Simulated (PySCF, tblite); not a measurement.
**C₇H₁₃PSe: geometry, infrared bands and NMR shifts**

Aim: predict the infrared bands and NMR shifts of C₇H₁₃PSe (`CC1=C(C)CP(C)(=[Se])C1`).

Computed with tblite 0.8.0 and PySCF 2.14.0, with density-fitted response routines of our own, on a single molecule in the gas phase. Atoms count from 0, in the outputs and in this text.

## 1. The starting structure

22 atoms, charge 0, multiplicity 1; geometry from: force field or distance geometry start.

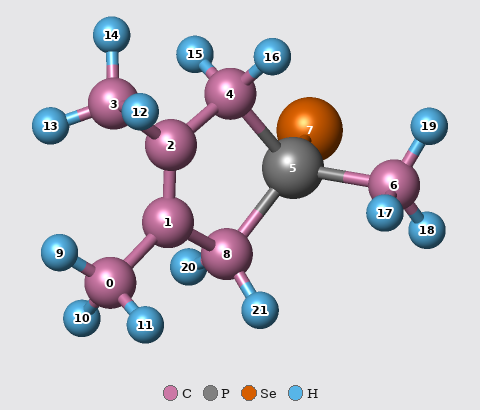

As it starts; carbon pink, phosphorus grey, selenium orange, hydrogen blue, atoms numbered.

## 2. Geometry optimisation with GFN2-xTB

The job: settings as JSON, then the geometry in Å.

```
{"job": {"kind": "relax", "xc": "GFN2-xTB", "basis": "xTB"}, "charge": 0, "multiplicity": 1}
C     -2.125700    -1.179800     0.544200
C     -0.838000    -0.574200     0.008800
C     -0.718800     0.639200    -0.334100
C     -1.896300     1.631700    -0.279600
C      0.590500     1.094000    -0.822800
P      1.697900    -0.287300    -0.491700
C      2.740900    -0.049600     0.960800
Se     2.855600    -0.577800    -2.012600
C      0.382400    -1.425600    -0.096800
H     -3.009300    -0.575700     0.343200
H     -2.223600    -2.123300    -0.067100
H     -2.046400    -1.410800     1.625800
H     -2.012700     2.032200     0.759900
H     -2.821300     1.209000    -0.630300
H     -1.660300     2.500200    -0.944800
H      0.508300     1.276900    -1.903800
H      0.975000     1.983700    -0.272500
H      2.079400     0.019900     1.857800
H      3.398400    -0.952600     1.026100
H      3.329100     0.890400     0.894600
H      0.231100    -2.086300    -0.987200
H      0.553500    -2.014500     0.821100
```

Started as:

```sh
$ OMP_NUM_THREADS=1 python probes_run.py task.json out
```

This one command runs all jobs of the session in turn.

Standard output:

```text
step      E/eV     max force
  0    -742.93498    6.046
  1    -743.49341    3.945
  2    -743.73496    1.591
  3    -743.82732    0.761
  4    -743.89966    0.449
  5    -743.92964    0.385
  6    -743.95343    0.228
  7    -743.96217    0.221
  8    -743.96937    0.208
  9    -743.97539    0.157
 10    -743.98065    0.156
 11    -743.98455    0.146
 12    -743.98773    0.122
 13    -743.99064    0.106
 14    -743.99381    0.150
 15    -743.99737    0.185
 16    -744.00113    0.171
 17    -744.00462    0.133
 18    -744.00742    0.109
 19    -744.00957    0.110
 20    -744.01131    0.101
 21    -744.01269    0.075
 22    -744.01381    0.062
 23    -744.01479    0.067
 24    -744.01563    0.066
 25    -744.01631    0.054
 26    -744.01684    0.042
 27    -744.01731    0.055
 28    -744.01776    0.057
 29    -744.01811    0.038
 30    -744.01837    0.031
 31    -744.01865    0.054
 32    -744.01904    0.082
 33    -744.01952    0.079
 34    -744.01996    0.051
 35    -744.02028    0.038
 36    -744.02053    0.045
 37    -744.02079    0.055
 38    -744.02102    0.037
 39    -744.02119    0.028
 40    -744.02135    0.032
 41    -744.02157    0.060
 42    -744.02191    0.073
 43    -744.02232    0.057
 44    -744.02269    0.047
 45    -744.02297    0.034
 46    -744.02321    0.047
 47    -744.02346    0.043
 48    -744.02372    0.050
 49    -744.02397    0.058
 50    -744.02428    0.053
 51    -744.02465    0.067
 52    -744.02503    0.053
 53    -744.02534    0.035
 54    -744.02560    0.035
 55    -744.02588    0.052
 56    -744.02629    0.066
 57    -744.02679    0.054
 58    -744.02724    0.038
 59    -744.02757    0.042
 60    -744.02776    0.042
 61    -744.02794    0.038
 62    -744.02811    0.032
 63    -744.02846    0.034
 64    -744.02862    0.039
 65    -744.02886    0.034
 66    -744.02902    0.033
 67    -744.02917    0.028
 68    -744.02930    0.030
 69    -744.02941    0.022
 70    -744.02947    0.019
 71    -744.02954    0.019
 72    -744.02964    0.027
 73    -744.02979    0.036
 74    -744.02999    0.033
 75    -744.03017    0.030
 76    -744.03032    0.030
 77    -744.03051    0.033
 78    -744.03080    0.045
 79    -744.03123    0.048
 80    -744.03177    0.053
 81    -744.03232    0.050
 82    -744.03284    0.064
 83    -744.03325    0.061
 84    -744.03372    0.047
 85    -744.03412    0.035
 86    -744.03453    0.048
 87    -744.03486    0.051
 88    -744.03526    0.038
 89    -744.03555    0.033
 90    -744.03580    0.040
 91    -744.03604    0.037
 92    -744.03639    0.048
 93    -744.03689    0.057
 94    -744.03752    0.066
 95    -744.03815    0.042
 96    -744.03868    0.063
 97    -744.03905    0.042
 98    -744.03934    0.036
 99    -744.03958    0.025
100    -744.03974    0.027
101    -744.03985    0.021
102    -744.03993    0.019
103    -744.04002    0.021
104    -744.04011    0.020
105    -744.04019    0.015
106    -744.04024    0.016
107    -744.04029    0.017
108    -744.04036    0.020
109    -744.04045    0.024
110    -744.04055    0.029
111    -744.04066    0.024
112    -744.04077    0.030
113    -744.04088    0.031
114    -744.04098    0.023
115    -744.04105    0.016
116    -744.04111    0.015
117    -744.04115    0.013
118    -744.04118    0.012
119    -744.04121    0.015
120    -744.04125    0.018
121    -744.04129    0.019
122    -744.04134    0.018
123    -744.04141    0.017
124    -744.04147    0.019
125    -744.04153    0.021
126    -744.04160    0.023
127    -744.04169    0.023
128    -744.04181    0.030
129    -744.04194    0.033
130    -744.04210    0.032
131    -744.04227    0.035
132    -744.04240    0.022
133    -744.04250    0.021
134    -744.04256    0.022
135    -744.04263    0.018
136    -744.04269    0.019
137    -744.04276    0.027
138    -744.04280    0.020
139    -744.04286    0.017
140    -744.04292    0.014
141    -744.04298    0.020
142    -744.04304    0.022
143    -744.04311    0.018
144    -744.04320    0.020
145    -744.04330    0.021
146    -744.04339    0.023
147    -744.04347    0.024
148    -744.04355    0.021
149    -744.04362    0.019
150    -744.04375    0.032
151    -744.04385    0.029
152    -744.04399    0.025
153    -744.04412    0.023
154    -744.04424    0.046
155    -744.04438    0.056
156    -744.04458    0.040
157    -744.04487    0.037
158    -744.04512    0.034
159    -744.04532    0.092
160    -744.04577    0.050
161    -744.04610    0.036
162    -744.04602    0.139
163    -744.04670    0.041
164    -744.04693    0.030
165    -744.04712    0.094
166    -744.04745    0.018
167    -744.04757    0.017
168    -744.04773    0.018
169    -744.04779    0.019
170    -744.04791    0.020
171    -744.04798    0.016
172    -744.04804    0.013
173    -744.04809    0.013
174    -744.04814    0.012
175    -744.04817    0.012
176    -744.04819    0.007
```

Along the way: (not every step is listed)

```
step  energy from step 0 (eV)  largest force (eV/Å)
   0                   0.0000                6.0464
   1                  -0.5584                3.9452
   2                  -0.8000                1.5913
   3                  -0.8923                0.7609
   4                  -0.9647                0.4490
   5                  -0.9947                0.3851
   6                  -1.0185                0.2276
   7                  -1.0272                0.2206
   8                  -1.0344                0.2075
  24                  -1.0806                0.0655
  40                  -1.0864                0.0317
  56                  -1.0913                0.0658
  72                  -1.0947                0.0272
  88                  -1.1003                0.0380
 104                  -1.1051                0.0196
 120                  -1.1063                0.0181
 136                  -1.1077                0.0192
 152                  -1.1090                0.0250
 168                  -1.1128                0.0177
 171                  -1.1130                0.0164
 172                  -1.1131                0.0132
 173                  -1.1131                0.0127
 174                  -1.1132                0.0121
 175                  -1.1132                0.0124
 176                  -1.1132                0.0073
```

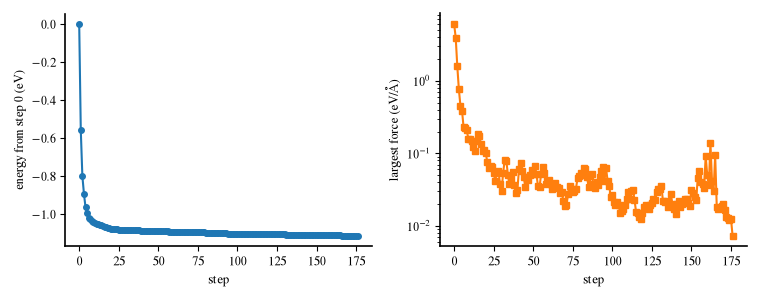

Energy and force, step by step.

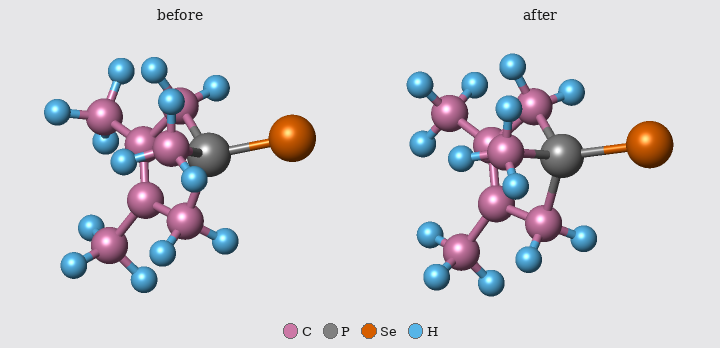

Before and after, at one scale.

Close pairs (by a distance rule), those that changed most:

```
  bond  before (Å)  after (Å)  change (Å)
P5–Se7       1.933      2.091      +0.158
 C1–C2       1.267      1.332      +0.065
 P5–C8       1.784      1.842      +0.058
 C2–C3       1.541      1.494      -0.047
 C4–P5       1.801      1.842      +0.041
C0–H10       1.128      1.090      -0.039
 C2–C4       1.470      1.508      +0.038
C3–H12       1.120      1.090      -0.030
```

The next job starts from the end point, and lists it.

## 3. Vibrational analysis with GFN2-xTB

The job: settings as JSON, then the geometry in Å.

```
{"job": {"kind": "ir", "xc": "GFN2-xTB", "basis": "xTB"}, "charge": 0, "multiplicity": 1}
C     -2.006510    -1.311663     0.570042
C     -0.827288    -0.617167    -0.029899
C     -0.709104     0.674227    -0.333902
C     -1.726827     1.753290    -0.152524
C      0.599144     1.095355    -0.953919
P      1.748007    -0.295402    -0.579399
C      2.368972     0.046161     1.109419
Se     3.222230    -0.766296    -1.986013
C      0.363213    -1.486737    -0.344044
H     -2.845542    -0.639027     0.716418
H     -2.323510    -2.127605    -0.078967
H     -1.736291    -1.743175     1.534187
H     -1.354628     2.507179     0.541702
H     -2.666653     1.368360     0.230042
H     -1.914857     2.246407    -1.105919
H      0.512995     1.192013    -2.041523
H      0.969200     2.046797    -0.563419
H      1.546586     0.276222     1.783766
H      2.911035    -0.831480     1.459320
H      3.061217     0.885474     1.056245
H      0.219006    -2.041753    -1.276988
H      0.579194    -2.211793     0.444527
```

Standard output:

```text
mode    cm-1     km/mol
  1      46.8      3.19
  2      74.9      0.65
  3      84.4      0.01
  4      97.8      2.58
  5     144.5      0.31
  6     156.7      1.18
  7     162.4      0.01
  8     206.0      3.17
  9     239.3      0.04
 10     291.7      2.00
 11     299.6      4.67
 12     329.2      3.16
 13     358.3      4.27
 14     456.5      0.00
 15     534.4      0.19
 16     546.3     69.51
 17     699.1     39.87
 18     746.1      0.13
 19     749.7     15.16
 20     757.6     11.76
 21     770.5     12.65
 22     811.1     75.05
 23     858.5    194.13
 24     861.2     26.23
 25     932.2      0.03
 26     990.0     24.22
 27     998.3     16.17
 28    1013.4      4.00
 29    1058.1      9.36
 30    1095.7      0.72
 31    1116.8      9.70
 32    1159.8      5.78
 33    1172.1     22.40
 34    1216.5     88.48
 35    1272.7      5.78
 36    1298.7     12.89
 37    1398.4      7.10
 38    1409.5      6.12
 39    1411.5      3.79
 40    1417.6      0.73
 41    1421.5      2.20
 42    1427.7      2.98
 43    1468.3      0.05
 44    1478.3      7.55
 45    1478.8      9.92
 46    1487.7      1.26
 47    1738.7      0.66
 48    2918.2      3.04
 49    2920.8     18.95
 50    2947.8      8.37
 51    2951.6     13.60
 52    2994.6      4.44
 53    2995.9     38.57
 54    2996.4      4.31
 55    3001.5      2.05
 56    3010.0     13.85
 57    3012.7      3.42
 58    3013.7     50.31
 59    3058.8      1.85
 60    3066.0     50.28
```

Which atoms move in the most intense modes:

```
cm⁻¹  km/mol                                   atoms
 546    69.5                       P5 54 %, Se7 11 %
 699    39.9      C6 34 %, P5 20 %, C4 11 %, C8 10 %
 811    75.0                        P5 26 %, C6 10 %
 858   194.1              H17 35 %, C6 14 %, P5 10 %
1216    88.5      C2 23 %, C1 23 %, C4 14 %, C8 14 %
2996    38.6            H11 37 %, H12 31 %, H10 10 %
3014    50.3  H10 38 %, H14 33 %, H11 13 %, H12 11 %
3066    50.3                       H13 48 %, H9 45 %
```

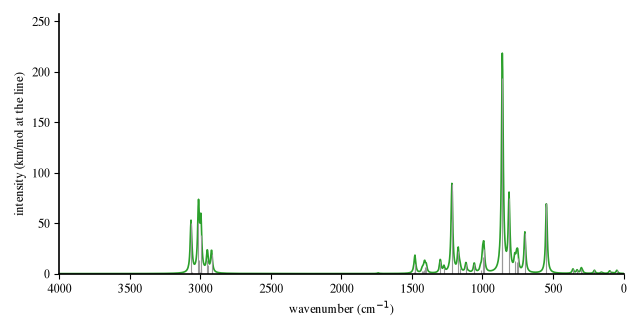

The infrared spectrum from these modes, unscaled. Lines are broadened to a width of 14 cm⁻¹ (Lorentzian).

## 4. Nuclear shieldings: PBE0/pcSseg-1

Settings changed since step 3:

```diff
@@ -1,2 +1,2 @@
-{"job": {"kind": "ir", "xc": "GFN2-xTB", "basis": "xTB"}, "charge": 0, "multiplicity": 1}
+{"job": {"kind": "nmr", "xc": "PBE0", "basis": "pcSseg-1"}, "charge": 0, "multiplicity": 1}
 C     -2.006510    -1.311663     0.570042
```

Method: GIAO PBE0/pcSseg-1 NMR shielding, non-relativistic, gas phase.

Standard output:

```text
coarse grid: 82144 points
cycle   1  E = -3016.3849809463  dE =  2.103e-01  |g| = 7.719e-01  |ddm| = 4.521e+00
cycle   2  E = -3016.3872922621  dE = -2.311e-03  |g| = 5.493e-01  |ddm| = 1.474e+00
cycle   3  E = -3016.4495045042  dE = -6.221e-02  |g| = 2.075e-01  |ddm| = 9.971e-01
cycle   4  E = -3016.4601262720  dE = -1.062e-02  |g| = 5.191e-02  |ddm| = 3.538e-01
cycle   5  E = -3016.4606782011  dE = -5.519e-04  |g| = 1.656e-02  |ddm| = 9.960e-02
cycle   6  E = -3016.4607658626  dE = -8.766e-05  |g| = 2.301e-03  |ddm| = 3.549e-02
cycle   7  E = -3016.4607670944  dE = -1.232e-06  |g| = 9.569e-04  |ddm| = 4.345e-03
final grid: 173296 points
cycle   8  E = -3016.4607996308  dE = -3.225e-08  |g| = 1.107e-03  |ddm| = 4.934e-03
cycle   9  E = -3016.4607994603  dE =  1.705e-07  |g| = 1.357e-03  |ddm| = 2.797e-03
cycle  10  E = -3016.4607999229  dE = -4.625e-07  |g| = 1.165e-04  |ddm| = 1.664e-03
cycle  11  E = -3016.4607999253  dE = -2.487e-09  |g| = 1.766e-05  |ddm| = 1.577e-04
cycle  12  E = -3016.4607999254  dE = -8.004e-11  |g| = 7.462e-06  |ddm| = 4.053e-05
converged SCF energy = -3016.4607999254

GIAO shielding tensors (ppm)
atom      isotropic    diamagn.    paramagn.     s11        s22        s33       span
  0 C      168.132     245.567     -77.436    150.843    166.696    186.857     36.014
  1 C       50.947     264.341    -213.394    -47.421     63.990    136.272    183.693
  2 C       50.951     264.323    -213.372    -47.352     64.050    136.155    183.507
  3 C      168.178     245.564     -77.385    150.953    166.723    186.858     35.905
  4 C      134.430     256.032    -121.602    104.656    127.859    170.776     66.120
  5 P      272.620     963.524    -690.904    161.773    239.090    416.997    255.224
  6 C      163.275     253.617     -90.342    144.943    154.038    190.843     45.900
  7 Se    2142.472    2999.271    -856.799   2007.973   2057.573   2361.870    353.898
  8 C      134.397     256.051    -121.654    104.586    127.772    170.833     66.247
  9 H       29.433      30.896      -1.462     24.004     29.572     34.724     10.719
 10 H       30.056      28.656       1.400     25.415     28.120     36.634     11.218
 11 H       30.160      29.649       0.511     25.653     28.538     36.288     10.635
 12 H       30.155      29.637       0.517     25.653     28.502     36.308     10.655
 13 H       29.436      30.883      -1.448     24.006     29.572     34.729     10.723
 14 H       30.061      28.662       1.399     25.402     28.161     36.620     11.218
 15 H       28.797      32.276      -3.479     24.671     29.320     32.399      7.728
 16 H       29.297      33.335      -4.038     25.914     28.977     33.002      7.088
 17 H       29.991      33.147      -3.156     24.470     29.387     36.116     11.646
 18 H       30.174      29.182       0.992     26.779     27.651     36.092      9.313
 19 H       30.174      29.187       0.987     26.799     27.628     36.095      9.297
 20 H       28.801      32.290      -3.489     24.665     29.346     32.391      7.727
 21 H       29.305      33.356      -4.051     25.926     28.986     33.002      7.075
```

Wall time 66 s (1 thread of Intel Xeon Platinum 8488C, shared host); peak memory 1.1 GiB.

The references, computed at this level on geometries of the same kind, shield at (ppm): ¹H TMS 31.72, ¹³C TMS 186.9, ³¹P H3PO4 318.4, ⁷⁷Se Me2Se 1758. Their shielding less the atom's gives the shift. The references are single molecules in the gas phase, so shifts against H2O, NH3, PH3, H3PO4 or CFCl3 are not on the usual liquid scales and can be off by tens of ppm. Atoms listed in one row are averaged.

```
                      atoms                                         environment  σ (ppm)  δ (ppm)
                     C1, C2                     fully substituted alkene carbon     50.9    136.0
                     C4, C8                         allylic sp3 CH2 bonded to P    134.4     52.5
                         C6                           methyl carbon bonded to P    163.3     23.7
                     C0, C3                               allylic methyl carbon    168.2     18.8
                   H15, H20          hydrogen on an allylic sp3 CH2 bonded to P    28.80     2.92
                   H16, H21          hydrogen on an allylic sp3 CH2 bonded to P    29.30     2.42
H9, H10, H11, H12, H13, H14                hydrogen on an allylic methyl carbon    29.88     1.83
              H17, H18, H19             hydrogen on a methyl carbon bonded to P    30.11     1.60
                         P5  phosphorus bonded to 3 C, Se, in a 5-membered ring    272.6     45.8
                        Se7                                selenium bonded to P     2142     -384
```

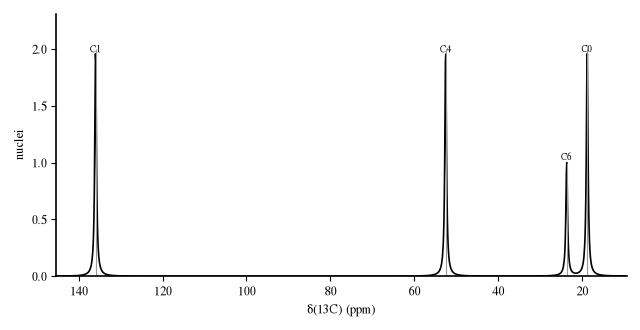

¹³C lines at the computed shifts, without couplings. Lines are broadened to a width of 0.47 ppm (Lorentzian).

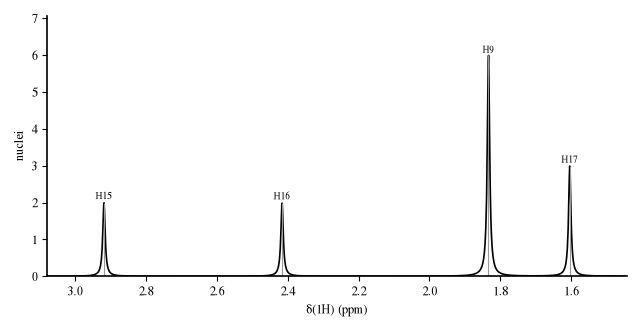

¹H lines at the computed shifts, without couplings. Lines are broadened to a width of 0.01 ppm (Lorentzian).

The run also stored atomic charges by several schemes (e):

```
 atoms  Mulliken    IAO  Hirshfeld  ESP fit
C0, C3     -0.12  -0.42      -0.12    -0.70
C1, C2     -0.33  -0.01       0.00     0.21
C4, C8     -0.28  -0.49      -0.11    -0.18
    P5      0.41   1.02       0.33     0.02
    C6     -0.38  -0.65      -0.16    -0.67
   Se7     -0.45  -0.58      -0.35    -0.32
```

Mulliken charges:

C0 -0.12; C1 -0.33; C2 -0.33; C3 -0.12; C4 -0.28; P5 0.41; C6 -0.38; Se7 -0.45; C8 -0.28; H9 0.12; H10 0.13; H11 0.13; H12 0.13; H13 0.12; H14 0.13; H15 0.18; H16 0.15; H17 0.14; H18 0.16; H19 0.16; H20 0.18; H21 0.15

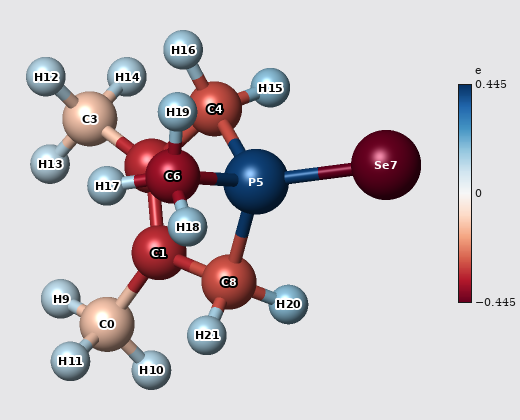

Mulliken charges, as colours on the atoms.

Mayer bond orders: C0–C1 1.12, C1–C2 1.74, C2–C3 1.12, C2–C4 1.04, C4–P5 0.90, P5–C6 0.98, P5–Se7 1.59, P5–C8 0.90, C8–C1 1.04.

Ring of atoms C1, C2, C4, P5, C8: NICS(0) -2.6, NICS(1) -3.2, NICS(1)zz -0.4 ppm (means of both faces; NICS(1) differs between them: -4.6 and -1.8).

## 5. Outcome

```
                                                               quantity                        value
                              strongest single infrared mode (GFN2-xTB)         858 cm⁻¹, 194 km/mol
                                           zero-point energy (GFN2-xTB)               112.4 kcal/mol
¹³C shifts against TMS (PBE0/pcSseg-1, means over atoms taken as alike)  136.0, 52.5, 23.7, 18.8 ppm
 ¹H shifts against TMS (PBE0/pcSseg-1, means over atoms taken as alike)   2.92, 2.42, 1.83, 1.60 ppm
                               ³¹P shifts against H3PO4 (PBE0/pcSseg-1)                     45.8 ppm
                              ⁷⁷Se shifts against Me2Se (PBE0/pcSseg-1)                     -384 ppm
```

What this shows: Relaxing lowered the energy by 1.113 eV in 176 steps; the close pair that moved most is P5–Se7, from 1.933 to 2.091 Å. No mode is imaginary among the 60: a minimum at this level. Unscaled tight-binding wavenumbers are off by several per cent, some by more. Its intensities can rank the bands wrongly. C1, C2 (mean) (fully substituted alkene carbon) lies farthest downfield among carbon, at 136.0 ppm; the olefinic region. At PBE0/pcSseg-1: The largest span, 354 ppm, is at Se7, where the paramagnetic term is -857 ppm. Spin-orbit coupling is left out, which matters for shieldings and couplings at and beside the heavy atoms.
